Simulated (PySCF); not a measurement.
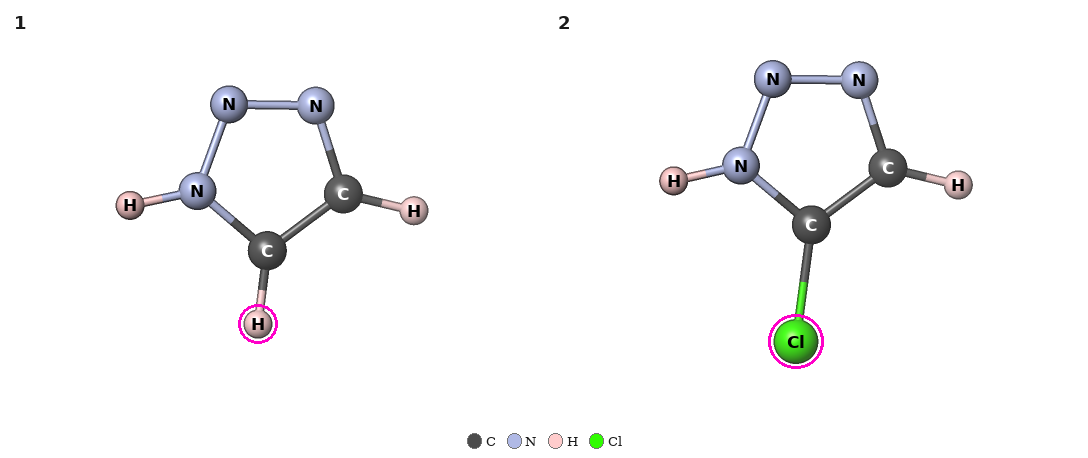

2 molecules with one skeleton, seen from the same side and at one scale; the atom that differs is circled. Charge 0, singlet. Computed geometries: GFN2-xTB optimisations, one conformation each. Properties computed with PySCF 2.14.0.

One atom differs, called X below: H in panel 1, Cl in panel 2. Their formulas are C2H3N3 (`c1c[nH]nn1`), C2H2ClN3 (`Clc1cnn[nH]1`).

In which is the dipole moment larger (PBE0/pcSseg-1)?

Answer. In panel 1 (X = H).

In which is the length of X–C larger (GFN2-xTB)?

Answer. In panel 2 (X = Cl).

Give the values. With GFN2-xTB: length of X–C (Å), angle N–C–X (°). With PBE0/pcSseg-1: dipole moment (D), HOMO energy (Kohn–Sham orbital) (eV), HOMO–LUMO gap (eV), Hirshfeld charge of X (e), GIAO shielding of the C bonded to X (ppm).

```tsv
quantity	1 (H)	2 (Cl)	2 − 1
length of X–C (Å)	1.069	1.700	+0.631
angle N–C–X (°)	123.3	122.5	−0.8
dipole moment (D)	4.46	3.29	−1.17
HOMO energy (Kohn–Sham orbital) (eV)	−7.71	−7.74	−0.03
HOMO–LUMO gap (eV)	7.64	7.31	−0.33
Hirshfeld charge of X (e)	0.07	0.00	−0.07
GIAO shielding of the C bonded to X (ppm)	60.0	50.0	−10.0
```

Of two timed runs behind this (PBE0/pcSseg-1 NMR shielding; inputs of 8 atoms), the shorter took 16 s of wall time and the longer 32 s, on one thread (processor not recorded).
